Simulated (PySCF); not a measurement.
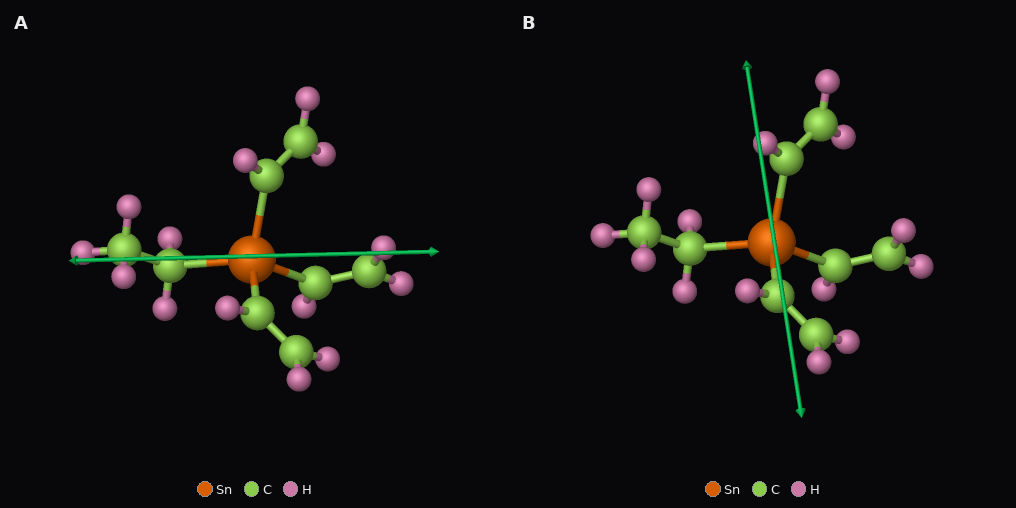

The double arrows show the directions of two transition dipoles from the ground state (lengths mean nothing). The geometry was computed by an optimisation with PBE0-D3(BJ)/def2-SVP. No frequency run is at hand to confirm it as a minimum. Method: TDDFT CAM-B3LYP/def2-SVPD, vertical, gas phase, core orbitals frozen in the response, core potentials on Sn (PySCF 2.14.0).

One belongs to singlet state 3 and one to singlet state 7. Which is which?

A: state 3, 6.13 eV (202 nm), oscillator strength 0.039, of mixed character, with the largest part HOMO → LUMO (weight 0.39).
B: state 7, 6.91 eV (179 nm), oscillator strength 0.41, of mixed character, with the largest part HOMO → LUMO+3 (weight 0.37).

Cost: a run of the TDDFT CAM-B3LYP/def2-SVPD calculation behind this (23 atoms in its input) took 3 min on one thread of Arm Neoverse V1, with a peak memory of 1.8 GiB. The host was shared, so the time is rough.
